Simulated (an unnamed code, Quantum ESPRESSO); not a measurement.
## SiC (001), zinc blende: a film clamped to its substrate

A thin film takes the in-plane lattice of its substrate and is free along the normal. How do the free axis and the stress follow the misfit? The strained cell has c along the film normal; unstrained it is a = 3.0811 Å, b = 3.0811 Å, c = 4.3573 Å, α = 90.00°, β = 90.00°, γ = 90.00°, with 4 atoms.

Calculated with Quantum ESPRESSO 7.5, PBEsol, PseudoDojo 0.4.1 norm-conserving potentials, cutoff 1170 eV, Fermi–Dirac smearing 0.02 eV, k-mesh 9×9×6, no spin polarisation, no spin-orbit coupling.

Relaxed positions at 0 %:

```
atom       x       y       z
  Si  0.0000  0.0000  0.0000
  Si  0.5000  0.5000  0.5000
   C  0.5000  0.0000  0.7500
   C  0.0000  0.5000  0.2500
```

```csv
ε∥ (%),a (Å),c (Å),ε⊥ (%),"σ (GPa, tension positive)"
−3,2.9886,4.4453,2.020,−14.35
−1,3.0503,4.3873,0.689,−4.46
0,3.0811,4.3573,0.000,0.00
1,3.1119,4.3263,−0.712,4.15
2,3.1427,4.2945,−1.440,8.04
3,3.1735,4.2620,−2.187,11.67
```

**Question.** A film of this kind shows the reflection with d = c/4 at 2θ = 88.475° (Cu Kα1, λ = 1.5406 Å). What are its in-plane strain and stress?

Least squares with y = y0 + y1 ε + y2 ε² (ε in %) gives ε⊥ = −0.001 + (−0.7011) ε + (−0.0091) ε² and σ = −0.01 + (4.331) ε + (−0.148) ε² GPa. The linear terms put the ratio of free to applied strain at −0.701 and the biaxial modulus at 433 GPa.

Bragg's law gives c = 4λ/(2 sin θ) = 4.4166 Å, so ε⊥ = 1.363 %. Solving the quadratic for the root near zero gives ε∥ = −2.00 % and σ = −9.25 GPa. The run was made at −2 % and its stress is −9.24 GPa.

For a cubic crystal strained in (001), ε⊥/ε∥ = −R with R = 2C12/C11, the modulus is C11 + C12 − 2C12²/C11 = C11(1 + R/2 − R²/2), so C11 = 392 GPa and C12 = 137 GPa.

The negative ε² term means that the crystal stiffens in compression and softens in tension.

The same fit over all rows at other levels or in other programs gives the strain ratio = −0.706 with PBEsol (Quantum ESPRESSO, GBRV), −0.705 with LDA (Quantum ESPRESSO, GBRV) and −0.708 with PBEsol (unnamed code).

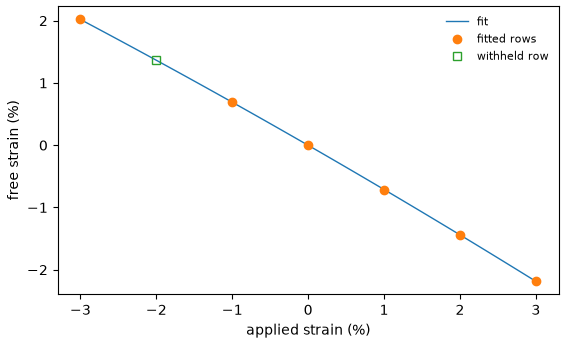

The fitted law, the rows behind it and the withheld row.

Wall times in the study that this comes from, which may hold more runs than are used here (SiC), on shared hosts:

| program | run | level | atoms | k-mesh | cutoff | hardware | runs | wall time |
| --- | --- | --- | --- | --- | --- | --- | --- | --- |
| unnamed code | cell relaxation | PBEsol | 2 | 11×11×11 | 600 eV | 8 threads of Arm Neoverse V1 | 1 | 1.6 s |
| unnamed code | cell relaxation and bands | PBEsol | 4 | 9×9×6 | 600 eV | 8 threads of Arm Neoverse V1 | 7 | 4.3 to 6.4 s each |

[Logs are printed without paths, hosts, clocks, repeated set-up lines and the standing remarks that a program may print on its own settings, such as how far it seeks lower states.]
